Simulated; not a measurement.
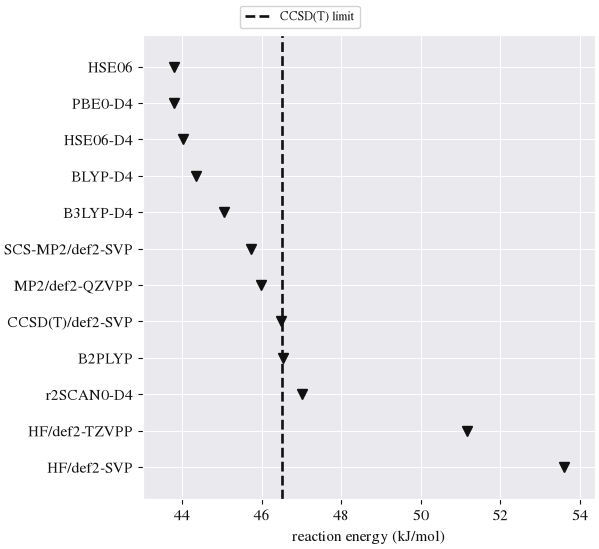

Electronic reaction energy of CH₃AlBClO ([AlH2][C]1(Cl)BO1) + CH₂ClF (FCCl) → CH₄AlF (F[CH2][AlH2]) + CHBCl₂O (ClC1(Cl)BO1) (SMILES in brackets) at several levels (functionals in def2-TZVPP unless a basis is named), isolated molecules at PBE0-D4 triple-zeta geometries, minima by their frequencies, no zero-point or thermal terms. The line is frozen-core CCSD(T) at the basis limit (MP2 extrapolated from triple and quadruple zeta, plus CCSD(T) less MP2 in a smaller set). B2PLYP holds a correlation term that converges slowly with the basis, so part of the distance to the limit is basis error. No dispersion term is added to HSE06 and B2PLYP. The distance of SCS-MP2/def2-SVP, MP2/def2-QZVPP, CCSD(T)/def2-SVP and HF/def2-SVP to the limit includes basis error.

Which level comes closest to the line (CCSD(T) limit), and which misses most?

Closest B2PLYP (46.5 kJ/mol) and CCSD(T)/def2-SVP (46.5 kJ/mol), against 46.5 kJ/mol; farthest HF/def2-SVP (53.6 kJ/mol).

Give the values.

| level | kJ/mol | less CCSD(T) limit |
| --- | --- | --- |
| HSE06 | 43.8 | −2.7 |
| PBE0-D4 | 43.8 | −2.7 |
| HSE06-D4 | 44.0 | −2.5 |
| BLYP-D4 | 44.4 | −2.2 |
| B3LYP-D4 | 45.1 | −1.4 |
| SCS-MP2/def2-SVP | 45.7 | −0.8 |
| MP2/def2-QZVPP | 46.0 | −0.5 |
| CCSD(T)/def2-SVP | 46.5 | 0.0 |
| B2PLYP | 46.5 | 0.0 |
| r2SCAN0-D4 | 47.0 | 0.5 |
| HF/def2-TZVPP | 51.2 | 4.7 |
| HF/def2-SVP | 53.6 | 7.1 |
| CCSD(T) limit | 46.5 | 0.0 |
